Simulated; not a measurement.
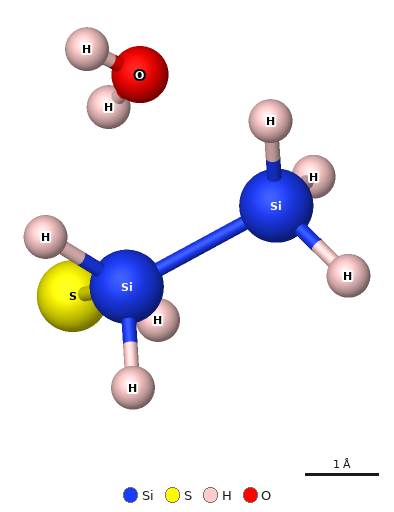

This is the input geometry for a relaxation of Si$_{2}$H$_{8}$SO. A ball-and-stick model, seen at a tilt.

The run was meant to prepare an end point of a later path (reaction) calculation, from a guessed geometry; whether the relaxed structure still is that end point isn't judged here.

Level of theory: RKS PBE0-D4/6-31G* in the program.

The input:
```yaml
crystal:
  periodic: [false, false, false]
  atoms:
    - { symbol: Si, position_ang: [-0.515804, -0.722132, 0.951323] }
    - { symbol: S, position_ang: [1.469467, -0.554776, 1.798524] }
    - { symbol: H, position_ang: [-0.488487, -2.064334, 0.306003] }
    - { symbol: H, position_ang: [-1.497305, -0.802134, 2.074866] }
    - { symbol: Si, position_ang: [-1.056798, 1.014534, -0.521998] }
    - { symbol: H, position_ang: [1.893716, -0.367965, -0.819135] }
    - { symbol: O, position_ang: [1.241219, -0.305771, -1.533723] }
    - { symbol: H, position_ang: [1.422951, 0.764692, 2.060687] }
    - { symbol: H, position_ang: [-1.431117, 0.504413, -1.8662] }
    - { symbol: H, position_ang: [-2.253705, 1.725106, 0.031512] }
    - { symbol: H, position_ang: [0.04406, 2.010501, -0.59923] }
    - { symbol: H, position_ang: [1.171802, -1.202133, -1.882729] }
basis:
  gaussian: { orbitals: "6-31G*" }
hamiltonian:
  xc: pbe0
  dispersion: d4
relax:
  f_tol: 0.03
  max_steps: 50
output:
  orbitals: {}
```

Launched with:
```bash
dft run input.yaml --threads 2 --pin off --max-ram 3072MiB --backend cpu --events-out ev --progress --plain --runs-dir out
```

**What does the optimiser find from here?**

The atom that moves furthest after the best rigid fit is H6 (0.066 Å). Largest moves by element: H 0.066 Å, S 0.062 Å, O 0.057 Å, Si 0.025 Å. Near-neighbour distances that change, for instance: Si1–S2 2.165 → 2.174 Å. After 5 accepted moves (7 points after the start) the energy has fallen by 0.007 eV. Largest force component: 0.17 eV/Å at the start, 0.023 eV/Å at the end. The line search rejected the trial steps at points 1, 2 of the run, counted from 0. Cost: 27 s on 2 threads of Arm Neoverse V1, with other jobs on the host, peak memory 0.19 GiB.

Final geometry:

```xyz
12

Si   -0.5365   -0.7164    0.9645
S     1.4883   -0.5830    1.7461
H    -0.5456   -2.0644    0.3315
H    -1.4855   -0.7596    2.1161
Si   -1.0670    1.0079   -0.5314
H     1.8487   -0.3531   -0.7733
O     1.2849   -0.2807   -1.5599
H     1.4540    0.7269    2.0587
H    -1.4236    0.4895   -1.8769
H    -2.2757    1.7054    0.0126
H     0.0276    2.0114   -0.5907
H     1.2307   -1.1841   -1.8973
```

The end point in the same view:

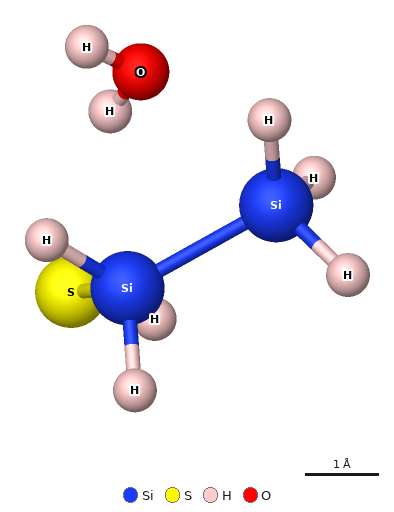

Limits of the set-up: the start holds two separate molecules, 2.7 Å apart at their closest, whose relative position is a soft coordinate.
